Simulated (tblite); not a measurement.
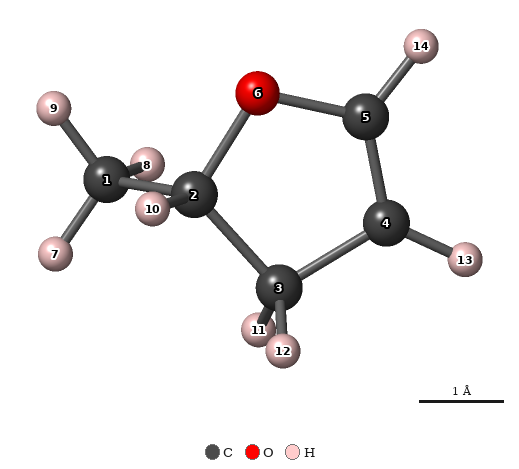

Fig. 1: The structure as given in the input (ball-and-stick view, seen at a tilt; atoms are numbered from 1 in the order of the input).

## Molecular dynamics, with input and output: C₅H₈O (part 1 of 3)

The run: molecular dynamics of C₅H₈O, SMILES C[C@H]1CC=CO1. Method and program: GFN2-xTB Langevin dynamics, gas phase (tblite 0.8.0).

Input file
```
{"job": {"kind": "md", "xc": "GFN2-xTB", "basis": "xTB", "temperature": 300, "steps": 2000, "every": 50}, "charge": 0, "multiplicity": 1}
C      1.760867    -0.055231     0.285058
C      0.456556     0.601431    -0.152726
C     -0.444111    -0.346421    -0.975475
C     -1.647776    -0.474586    -0.084161
C     -1.471632     0.290502     0.982669
O     -0.300449     0.977214     1.008398
H      2.366358    -0.293305    -0.585445
H      1.549170    -0.969646     0.834533
H      2.316303     0.618730     0.931869
H      0.680598     1.526347    -0.697618
H      0.041255    -1.310182    -1.144928
H     -0.704145     0.074797    -1.948902
H     -2.490888    -1.096975    -0.304884
H     -2.112786     0.456852     1.829445
```

The first line tells a small driver script what to run in tblite; the rest is the geometry in Å.

Machine: 1 CPU thread, shared host.

Launched with:
```bash
OMP_NUM_THREADS=1 python <driver script> task.json out
```

Output
```
t/fs     T/K      E/eV
    0.0   232.4   -512.43430
   25.0   155.0   -512.06877
   50.0   197.2   -512.09079
   75.0   293.6   -512.17316
  100.0   280.8   -512.11796
  125.0   269.0   -512.00730
  150.0   306.4   -512.10891
  175.0   296.5   -512.04999
  200.0   390.3   -511.97803
  225.0   286.8   -511.86983
  250.0   546.8   -512.13953
  275.0   368.2   -511.84762
  300.0   255.1   -511.93471
  325.0   306.1   -511.88000
  350.0   253.8   -511.83615
  375.0   413.4   -511.88442
  400.0   495.5   -511.81637
  425.0   350.6   -511.69377
  450.0   399.2   -511.78813
  475.0   374.8   -511.52771
  500.0   411.5   -511.76772
  525.0   426.0   -511.86725
  550.0   354.4   -511.82989
  575.0   330.2   -511.92780
  600.0   354.7   -511.92601
  625.0   283.1   -511.75936
  650.0   347.4   -511.89996
  675.0   357.7   -511.90295
  700.0   342.0   -511.84068
  725.0   250.7   -511.73276
  750.0   381.6   -511.92338
  775.0   267.8   -511.73463
  800.0   401.1   -511.93971
  825.0   239.8   -511.95185
  850.0   259.1   -511.99521
  875.0   183.3   -511.83976
  900.0   313.8   -512.06019
  925.0   142.7   -511.82251
  950.0   315.5   -512.05135
  975.0   200.5   -511.65285
 1000.0   339.0   -511.90187
```

Trajectory as extended XYZ (Å, eV, eV/Å), 41 frames, from step=0 to step=40
```
14
Properties=species:S:1:pos:R:3:forces:R:3 step=0 time_fs=0.0 energy=-512.43430 temperature=232.4
C     1.7609   -0.0552    0.2851    0.0047  -0.0036   0.0010
C     0.4566    0.6014   -0.1527   -0.0031   0.0032   0.0001
C    -0.4441   -0.3464   -0.9755   -0.0071  -0.0025   0.0018
C    -1.6478   -0.4746   -0.0842    0.0018  -0.0001   0.0046
C    -1.4716    0.2905    0.9827   -0.0020  -0.0077  -0.0007
O    -0.3004    0.9772    1.0084   -0.0018  -0.0026   0.0043
H     2.3664   -0.2933   -0.5854    0.0062   0.0015  -0.0021
H     1.5492   -0.9696    0.8345   -0.0026   0.0001   0.0079
H     2.3163    0.6187    0.9319    0.0030  -0.0013   0.0024
H     0.6806    1.5263   -0.6976   -0.0031   0.0037  -0.0070
H     0.0413   -1.3102   -1.1449    0.0046  -0.0006  -0.0018
H    -0.7041    0.0748   -1.9489   -0.0066  -0.0002  -0.0048
H    -2.4909   -1.0970   -0.3049    0.0022   0.0078  -0.0029
H    -2.1128    0.4569    1.8294    0.0037   0.0022  -0.0028
14
Properties=species:S:1:pos:R:3:forces:R:3 step=1 time_fs=25.0 energy=-512.06877 temperature=155.0
C     1.7680   -0.0135    0.2816   -0.9038  -2.2310   1.2464
C     0.4381    0.6342   -0.1588    0.3372   0.1241  -0.5030
C    -0.4509   -0.3480   -1.0042   -0.1011   0.6051  -0.4278
C    -1.6378   -0.4979   -0.0892    0.3912  -0.4127  -0.4854
C    -1.4565    0.2197    0.9883    0.6153   1.4779   1.3773
O    -0.3147    0.9973    1.0184   -0.3767  -0.9328  -0.7525
H     2.2072   -0.8217   -0.3668   -0.7557   0.9899   0.2657
H     1.5645   -0.5379    1.2985    0.3063   0.7911  -1.5234
H     2.5022    0.7164    0.4538    0.8741   0.8721   0.1978
H     0.6546    1.6061   -0.6588   -0.1373  -0.6061  -0.0485
H     0.0901   -1.2887   -1.1489   -0.1651   0.0512   0.0163
H    -0.7560    0.0146   -2.0405    0.4312  -0.1346   1.2498
H    -2.4442   -1.1683   -0.2248   -0.3884  -0.3182  -0.3155
H    -2.0427    0.3983    1.8812   -0.1272  -0.2759  -0.2973
14
Properties=species:S:1:pos:R:3:forces:R:3 step=2 time_fs=50.0 energy=-512.09079 temperature=197.2
C     1.7616    0.0926    0.2761    1.4401  -0.5247   1.6705
C     0.4380    0.6468   -0.1300   -0.5749   0.8059  -0.2198
C    -0.4062   -0.2941   -0.9739   -0.4571   0.1044  -1.7799
C    -1.5828   -0.5604   -0.1141   -1.2550  -1.4742   0.0615
C    -1.4687    0.1265    1.0076    0.8130   0.4813  -0.5575
O    -0.3853    0.9663    1.0037    0.3304  -0.1090   0.3092
H     2.0598   -0.7244   -0.3473    0.2698  -0.2225  -0.7762
H     1.6961   -0.4153    1.2772    0.0208   0.8528  -0.5636
H     2.5850    0.8568    0.2863   -0.8823  -0.7334   0.1714
H     0.6333    1.5740   -0.6735   -0.1985   0.2743   0.0083
H     0.1353   -1.2047   -1.2782   -0.2230   0.2548   0.1230
H    -0.7868    0.2093   -1.9134    0.5753  -0.4550   0.6116
H    -2.3771   -1.2793   -0.4159    0.8385   0.7770   0.4908
H    -2.0071    0.1942    1.9100   -0.6970  -0.0317   0.4507
14
Properties=species:S:1:pos:R:3:forces:R:3 step=3 time_fs=75.0 energy=-512.17316 temperature=293.6
C     1.7748    0.1986    0.3041    1.1836   0.5957   0.3646
C     0.4264    0.7005   -0.0899   -1.5370  -0.6189   0.5384
C    -0.4070   -0.2309   -1.0367    0.8009   0.3026   0.1044
C    -1.5288   -0.6503   -0.1771   -0.5561   0.6624   1.3921
C    -1.4912    0.0630    0.9560    0.3944  -0.4276  -0.8298
O    -0.4090    0.8726    1.0924    0.0584  -0.1032  -0.3089
H     2.1863   -0.3995   -0.4559    0.5022  -0.7482  -1.1896
H     1.8006   -0.3983    1.1830   -0.4604  -0.4535   0.8454
H     2.4986    1.0091    0.4748   -0.3841  -0.0113  -0.0097
H     0.5447    1.6732   -0.4866   -0.0245   1.1522  -0.7069
H     0.1895   -1.0595   -1.3835    0.2792  -0.3555  -0.1628
H    -0.7922    0.2938   -1.9041    0.0854   0.2529  -0.2637
H    -2.3158   -1.3170   -0.4398   -0.0842  -0.2024  -0.2029
H    -2.1756    0.0840    1.7661   -0.2578  -0.0451   0.4293
14
Properties=species:S:1:pos:R:3:forces:R:3 step=4 time_fs=100.0 energy=-512.11796 temperature=280.8
C     1.8004    0.2967    0.2624   -0.1039   2.2268  -2.3508
C     0.3748    0.7817   -0.0430   -0.6661  -0.1188   0.0178
C    -0.4056   -0.1258   -1.0989    0.8346   0.0498   1.1563
C    -1.5538   -0.6035   -0.2546    0.3433   0.6700   0.8156
C    -1.4559   -0.1092    0.9792    0.1549   0.7000  -0.4727
O    -0.3932    0.7175    1.1958    0.0731  -0.1683  -0.6348
H     2.3744    0.1957   -0.6685   -0.2156   0.1081   0.0685
H     1.7647   -0.6062    0.7077   -0.3034  -3.0538   1.4213
H     2.3643    0.9389    0.8999    0.0433   0.7879   0.4384
H     0.3243    1.8376   -0.3642    0.3145  -0.2633   0.1057
H     0.2623   -0.9460   -1.3726   -0.1160  -0.0925  -0.1972
H    -0.6925    0.4109   -2.0037   -0.0663   0.0339   0.2014
H    -2.3483   -1.2449   -0.4983   -0.4495  -0.5433  -0.6944
H    -2.1804   -0.1073    1.7736    0.1571  -0.3364   0.1250
14
Properties=species:S:1:pos:R:3:forces:R:3 step=5 time_fs=125.0 energy=-512.00730 temperature=269.0
C     1.7885    0.3697    0.1288    1.5146  -0.2660  -0.8017
C     0.3353    0.7777   -0.0099    0.8112   0.9182   1.4750
C    -0.4051    0.0194   -1.0216   -0.7590  -1.0070  -1.5330
C    -1.5721   -0.5486   -0.2951   -1.0929  -0.8105   0.7694
C    -1.4808   -0.1858    0.9871    1.2121  -0.3059  -0.1217
O    -0.3334    0.5510    1.2507   -0.7282  -0.1004  -0.1122
H     2.4772    0.8958   -0.6386   -1.2499  -1.1002   0.9125
H     1.9564   -0.7576    0.1369   -0.3629   1.4650  -0.3319
H     2.1215    0.7230    1.0813    0.2936   0.1969   0.6641
H     0.2745    1.8625   -0.2271    0.1428  -0.1648   0.3135
H     0.2018   -0.7819   -1.4400    0.0241  -0.1364  -0.2619
H    -0.6969    0.6971   -1.7968   -0.3442   0.1142  -0.8985
H    -2.3153   -1.2546   -0.7157    0.6871   0.8866   0.2960
H    -1.9822   -0.5208    1.8856   -0.1484   0.3102  -0.3696
14
Properties=species:S:1:pos:R:3:forces:R:3 step=6 time_fs=150.0 energy=-512.10891 temperature=306.4
C     1.8030    0.4706    0.0974    0.2648  -0.6607   0.4057
C     0.3139    0.8259    0.0979   -0.0927  -0.2420  -0.8731
C    -0.4575    0.0876   -1.0805    0.2574   1.2113   0.5087
C    -1.5834   -0.5109   -0.3425   -0.1589  -0.4985   0.1975
C    -1.3916   -0.3237    0.9393   -0.6123   0.3107   1.8513
O    -0.3111    0.4025    1.3277    0.1461  -0.1646  -1.0514
H     2.3282    1.1472   -0.5653    0.1109  -0.1032  -0.1659
H     2.0492   -0.6130   -0.1888   -0.6317   1.5497   0.4173
H     2.1652    0.6492    1.1204    0.0458  -0.1747  -0.3561
H     0.1539    1.9397    0.0267    0.3252  -0.8175   0.0749
H     0.1877   -0.5935   -1.6142    0.1222  -0.3101  -0.0749
H    -0.9174    0.7688   -1.7809    0.3683   0.5294  -0.4705
H    -2.4650   -0.9180   -0.7666   -0.1757  -0.4230  -0.3057
H    -2.0378   -0.5510    1.7776    0.0307  -0.2070  -0.1578
14
Properties=species:S:1:pos:R:3:forces:R:3 step=7 time_fs=175.0 energy=-512.04999 temperature=296.5
C     1.8168    0.5802    0.0809   -0.2010  -0.9745   2.6964
C     0.3012    0.8515    0.1654    0.1061  -1.0434  -1.1780
C    -0.5064    0.2570   -1.0860    0.4740  -0.2244   1.3673
C    -1.6412   -0.4362   -0.3601    0.7028   0.0004   0.0095
C    -1.4077   -0.4217    0.9450    0.2903  -0.1357   0.1730
O    -0.2379    0.1680    1.3041    0.0064   0.9809  -0.1175
H     2.2253    1.1545   -0.6647    0.9484   1.5107  -1.5834
H     2.1045   -0.4624   -0.1440   -0.6373   0.3133   0.2694
H     2.3204    0.8369    1.0869   -0.8429  -0.2805  -1.4650
H     0.1042    1.9384    0.2315    0.1028  -0.3454   0.2233
H     0.0979   -0.4833   -1.6248    0.0033   0.1276   0.0388
H    -0.8745    0.9789   -1.7992    0.0964   0.4059   0.0173
H    -2.3083   -1.0301   -0.9225   -0.7909  -0.0988  -0.0549
H    -1.9169   -0.7721    1.8296   -0.2585  -0.2359  -0.3963
14
Properties=species:S:1:pos:R:3:forces:R:3 step=8 time_fs=200.0 energy=-511.97803 temperature=390.3
C     1.8128    0.6551    0.0430   -0.2090  -0.5367   0.9123
C     0.3240    0.8137    0.1971   -1.1402  -0.1024  -0.2721
C    -0.5578    0.4565   -1.0402   -0.0701  -0.2088   0.7470
C    -1.6525   -0.3256   -0.3781   -0.9814  -0.2079   2.0704
C    -1.3909   -0.5601    0.9428    1.2522   1.1682  -3.4937
O    -0.1875   -0.0442    1.2835    1.2241   0.8170   0.0053
H     2.2547    1.1957   -0.7531    0.0402   0.7488  -0.6230
H     2.0623   -0.3678   -0.0885    0.0337  -1.1398  -0.3753
H     2.2717    0.9013    0.9829    0.2864   0.5113   0.3789
H     0.0899    1.8705    0.4473    0.0815  -0.3805   0.2587
H    -0.1043   -0.1891   -1.7896    0.4632  -0.0717   0.0445
H    -0.8923    1.3453   -1.5547   -0.1778   0.2846  -0.0527
H    -2.6435   -0.4585   -0.7657    0.1359  -0.3125  -0.4585
H    -1.7310   -1.2594    1.6303   -0.9387  -0.5696   0.8582
14
Properties=species:S:1:pos:R:3:forces:R:3 step=9 time_fs=225.0 energy=-511.86983 temperature=286.8
C     1.7756    0.7346   -0.0034    0.5329   0.2608  -2.0344
C     0.3233    0.7759    0.3153   -1.1921  -0.1927  -1.6648
C    -0.6719    0.6279   -0.8804    1.3001  -0.5159  -1.4320
C    -1.7626   -0.1878   -0.3378   -0.5716  -1.3323   0.7790
C    -1.2450   -0.7421    0.7594   -0.8431   0.9284   0.6903
O    -0.0760   -0.2178    1.2138    0.0217  -0.6954   0.5065
H     2.0394    1.5113   -0.7954   -0.3850  -1.1190   0.8500
H     2.0952   -0.2617   -0.3049   -0.0209   0.1195  -0.2353
H     2.2826    0.9930    0.8719    1.0229   0.3386   1.2890
H     0.1381    1.7385    0.7246   -0.4149   1.1268   0.8719
H    -0.2573    0.0235   -1.7190    0.3435   0.4230   0.1790
H    -0.9244    1.5734   -1.2849   -0.4221   0.9381  -0.3148
H    -2.6666   -0.5951   -0.8158    0.7853   0.7063   0.1496
H    -1.7926   -1.2264    1.5227   -0.1567  -0.9862   0.3660
14
Properties=species:S:1:pos:R:3:forces:R:3 step=10 time_fs=250.0 energy=-512.13953 temperature=546.8
C     1.7409    0.7746   -0.1071    0.1739   0.0001   1.2822
C     0.2798    0.8261    0.3742    1.0748  -1.6365  -0.3215
C    -0.7126    0.8497   -0.7708   -0.9180  -0.3127  -0.0613
C    -1.7016   -0.1928   -0.3041   -0.6767   0.2793  -0.0043
C    -1.2412   -0.8204    0.7603   -0.5573  -1.2527   0.5549
O    -0.0105   -0.4249    1.1241    0.7134   1.1617   0.2997
H     1.9313    1.6049   -0.7784   -0.0937  -0.2657  -0.3706
H     1.9011   -0.2281   -0.5421    0.2234   0.7930   0.1119
H     2.4289    0.9634    0.7660   -0.6211  -0.6054  -0.7943
H     0.1344    1.6605    1.0296   -0.1663   0.4383   0.6093
H    -0.3397    0.5281   -1.7420    0.4273   0.0910  -0.0358
H    -1.1534    1.8371   -0.8866   -0.1238   0.0464  -0.0454
H    -2.6676   -0.3426   -0.7213   -0.2649  -0.0164  -0.3410
H    -1.7073   -1.6692    1.3566    0.8088   1.2794  -0.8837
14
Properties=species:S:1:pos:R:3:forces:R:3 step=11 time_fs=275.0 energy=-511.84762 temperature=368.2
C     1.7068    0.8744   -0.1939    0.9131  -1.6559   1.4768
C     0.2609    0.7665    0.4322    2.6664   0.2815  -0.3324
C    -0.7902    0.9600   -0.6354   -1.9202  -0.4178   0.6110
C    -1.7687   -0.2175   -0.2730    1.9563   0.5195   0.0364
C    -1.1769   -0.9204    0.7111    0.2403   0.0046  -1.3705
O     0.0782   -0.4871    1.0662   -0.9385   0.1960  -0.0111
H     1.7870    1.8444   -0.5598   -0.0153   1.4960  -1.1212
H     1.8902    0.1022   -0.9810   -0.3448   0.7075   0.7018
H     2.6233    0.8360    0.5319   -1.9351  -0.4424  -0.7359
H     0.1829    1.5830    1.1653    0.0391  -0.2720   0.2639
H    -0.4220    1.0064   -1.6707   -0.2025  -0.4325   0.3737
H    -1.3224    1.8966   -0.4179    0.0677  -0.0363  -0.3820
H    -2.6551   -0.3583   -0.8514   -0.1468  -0.2059   0.3135
H    -1.3836   -1.9026    1.1036   -0.3798   0.2577   0.1761
14
Properties=species:S:1:pos:R:3:forces:R:3 step=12 time_fs=300.0 energy=-511.93471 temperature=255.1
C     1.6567    0.8554   -0.2624   -0.8978   1.6384   1.1617
C     0.2538    0.8268    0.4237    1.8375   0.3549   0.9262
C    -0.9065    0.9821   -0.5405   -0.1458  -0.2320  -0.8694
C    -1.7687   -0.2473   -0.2229    1.5903   0.8567  -0.3335
C    -1.0457   -1.0059    0.6163   -0.5206   1.7119  -0.2208
O     0.1407   -0.4593    1.0709   -1.4848   0.1258  -0.8061
H     1.9364    1.9160   -0.3117   -0.0794  -0.2240  -0.6763
H     1.6933    0.3511   -1.1944   -0.0825  -0.2482  -0.6592
H     2.3675    0.4551    0.4176    0.5129  -0.7412   0.5109
H     0.3120    1.6229    1.2727   -0.4081  -1.1019  -1.1525
H    -0.5269    1.0040   -1.6082   -0.4347  -0.2016   0.9309
H    -1.4785    1.8991   -0.4118    0.0253   0.0722   0.1662
H    -2.6755   -0.3158   -0.8011    0.1197  -0.6237   0.5431
H    -1.4405   -1.7803    1.1904   -0.0321  -1.3875   0.4789
```

Run time: the tblite run behind this (14 atoms in its input) took 24 s (wall time) on one thread (processor not recorded).
